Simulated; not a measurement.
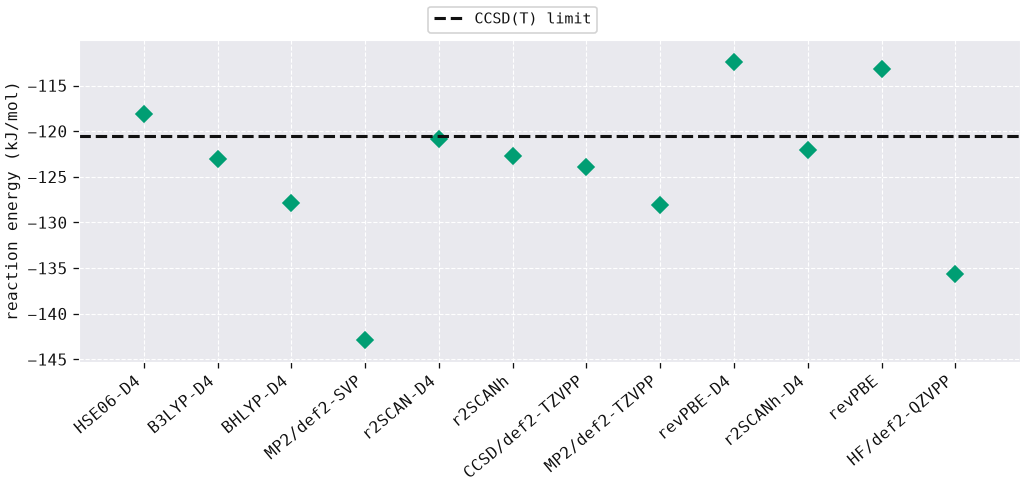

Electronic reaction energy of B₂H₃SCl (SBBCl) + NH₃ (N) → BNH₄S (NBS) + BH₂Cl (BCl) (SMILES in brackets) at several levels (functionals in def2-TZVPP unless a basis is named), isolated molecules at PBE0-D4 triple-zeta geometries, minima by their frequencies, no zero-point or thermal terms. The line is frozen-core CCSD(T) at the basis limit (MP2 extrapolated from triple and quadruple zeta, plus CCSD(T) less MP2 in a smaller set). No dispersion term is added to r2SCANh and revPBE. The distance of MP2/def2-SVP, CCSD/def2-TZVPP and MP2/def2-TZVPP to the limit includes basis error.

**Which level comes closest to the line (CCSD(T) limit), and which misses most?**

Closest r2SCAN-D4 (−120.8 kJ/mol), against −120.6 kJ/mol; farthest MP2/def2-SVP (−142.9 kJ/mol).

**Give the values.**

| level | kJ/mol | less CCSD(T) limit |
| --- | --- | --- |
| HSE06-D4 | −118.1 | 2.5 |
| B3LYP-D4 | −123.1 | −2.5 |
| BHLYP-D4 | −127.9 | −7.3 |
| MP2/def2-SVP | −142.9 | −22.3 |
| r2SCAN-D4 | −120.8 | −0.2 |
| r2SCANh | −122.7 | −2.1 |
| CCSD/def2-TZVPP | −124.0 | −3.4 |
| MP2/def2-TZVPP | −128.1 | −7.6 |
| revPBE-D4 | −112.4 | 8.1 |
| r2SCANh-D4 | −122.0 | −1.5 |
| revPBE | −113.1 | 7.4 |
| HF/def2-QZVPP | −135.7 | −15.1 |
| CCSD(T) limit | −120.6 | 0.0 |

Note: one conformer of each flexible molecule.
